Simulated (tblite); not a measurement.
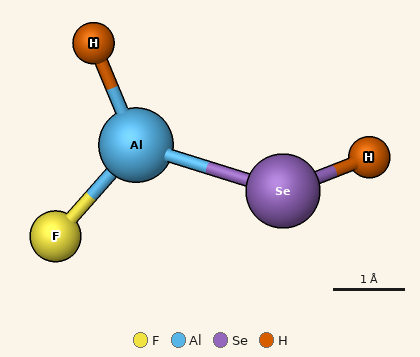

The input geometry (ball-and-stick view, seen at a tilt). Sticks mark near contacts.

Property calculation, with input and output: AlH$_{2}$SeF

AlH$_{2}$SeF, multiplicity 3, computed with IPEA1-xTB, U-SCC (tblite 0.8.0).

The geometry is that of the parent species in another charge or spin state.

## The input (job.py)
```python
import json
import numpy as np
from tblite.interface import Calculator
from rdkit import Chem
from rdkit.Chem import AllChem

rdmol = Chem.AddHs(Chem.MolFromSmiles('[F][AlH][SeH]'))
AllChem.EmbedMolecule(rdmol, randomSeed=3924)
AllChem.MMFFOptimizeMolecule(rdmol, maxIters=500)
symbols = [a.GetSymbol() for a in rdmol.GetAtoms()]
numbers = np.array([a.GetAtomicNum() for a in rdmol.GetAtoms()])
positions = rdmol.GetConformer().GetPositions() / 0.5291772

def energy(solvent=None):
    calculator = Calculator("IPEA1-xTB", numbers, positions, charge=0, uhf=2)
    calculator.set("verbosity", 0)
    calculator.set("guess", 0)  # sad
    calculator.add("spin-polarization", 1.0)
    if solvent:
        calculator.add("alpb-solvation", solvent)
    return calculator.singlepoint()

wfn = energy()
solvents = ["chcl3", "hexane", "ethylacetate", "furane"]
runs = [energy(s) for s in solvents]
print(f"gas phase: E = {wfn.get('energy'):.8f} Eh, dipole {np.linalg.norm(wfn.get('dipole')) * 2.541746:.3f} D")
print("solvent          dG(solv)/kcal/mol   dipole/D")
for s, x in zip(solvents, runs):
    print(f"{s:<14} {(x.get('energy') - wfn.get('energy')) * 627.5095:12.4f} {np.linalg.norm(x.get('dipole')) * 2.541746:12.3f}")
out = {k: np.asarray(wfn.get(k)).tolist() for k in ("energy", "gradient", "charges", "dipole", "orbital-energies", "orbital-occupations")}
out.update(symbols=symbols, positions=(positions * 0.529177210903).tolist(), state_energies=[float(x.get("energy")) for x in runs], state_dipoles=[float(np.linalg.norm(x.get("dipole"))) for x in runs])
json.dump(out, open("results.json", "w"))
```

Run on 1 thread of Intel Xeon (Sapphire Rapids), 64 GiB of memory available, shared host.

Launched with:
```bash
python job.py
```

## What the program printed
```
[17:33:55] UFFTYPER: Warning: hybridization set to SP3 for atom 1
gas phase: E = -11.29211970 Eh, dipole 4.393 D
solvent          dG(solv)/kcal/mol   dipole/D
chcl3               -8.6805        5.603
hexane              -4.4475        4.774
ethylacetate        -7.0807        5.146
furane              -6.9438        5.126
```

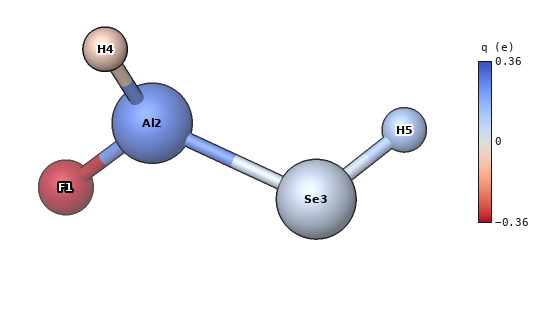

Mulliken charges, as the colour of each atom (ball-and-stick view, seen at a tilt; atoms are numbered from 1 in the order of the input). By element: F −0.34, Al +0.25, Se +0.05 and H −0.06 to +0.11 e.

## Summary

- outcome: converged
- total energy: −11.292120 hartree
- basis functions: 27
- largest force: 2.369 eV/Å
- dipole moment: 4.39 D
- peak memory: 0.11 GiB

## Notes

Settings chosen away from the usual ones: guess; spinpol.

Cost: the tblite run behind this (5 atoms in its input) took 0.28 s on one thread of Intel Xeon Platinum 8488C (Sapphire Rapids). The machine was shared, so the time is rough.
